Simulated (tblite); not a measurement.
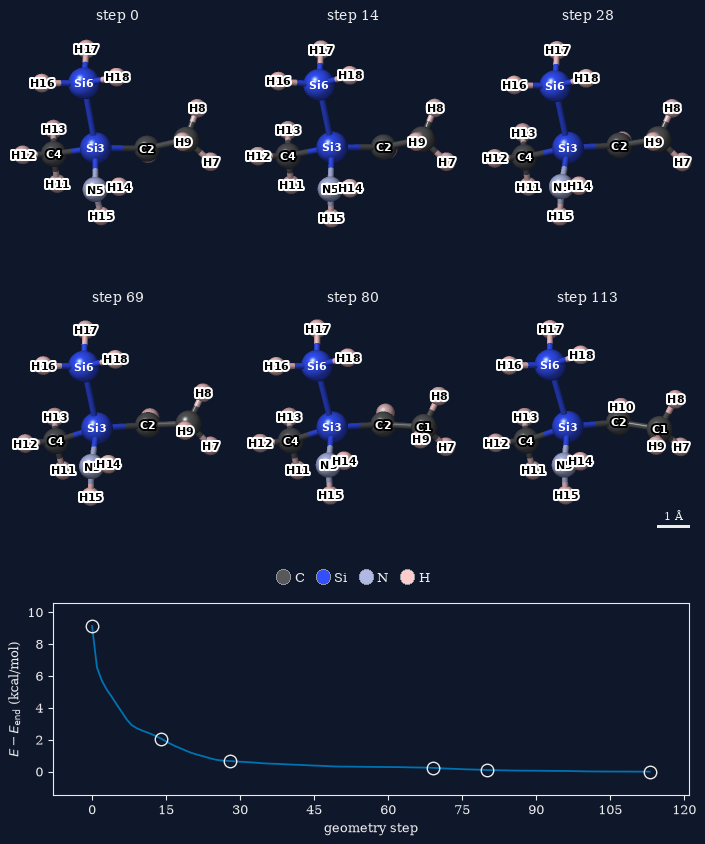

Frames of a relaxation of C$_{3}$H$_{12}$NSi$_{2}$ (multiplicity 2), marked on the history of the run. The picture is a ball-and-stick view, seen at a tilt.

These are results of tblite, GFN2-xTB geometry optimisation, gas phase, not measurements. 

> Describe the path.

The largest move after the best rigid fit is that of H10, 0.92 Å. By element the largest moves are H 0.92 Å, C 0.31 Å, N 0.25 Å, Si 0.13 Å. Among the contacts that change: Si3–C4 1.852 → 1.905 Å, Si6–H16 1.500 → 1.466 Å, Si3–N5 1.703 → 1.737 Å, Si3–Si6 2.369 → 2.336 Å. Among the angles between lasting bonds that change: C2–Si3–N5 105.8° → 116.0°, Si3–N5–H14 109.8° → 118.8°, N5–Si3–Si6 113.4° → 104.3°. Among other motions, groups turn about C2–Si3 by about 35°. The energy falls by 9.14 kcal/mol in 113 geometry steps. Cost: 0.89 s on 1 thread of Arm Neoverse V1 (shared host). From step 0 to 14: H10 moves most (0.23 Å), energy −7.06 kcal/mol. From step 14 to 28: H10 moves most (0.28 Å), energy −1.41 kcal/mol. From step 28 to 69: H9 moves most (0.24 Å), energy −0.42 kcal/mol. From step 69 to 80: H9 moves most (0.28 Å), energy −0.14 kcal/mol. From step 80 to 113: H9 moves most (0.22 Å), energy −0.10 kcal/mol.
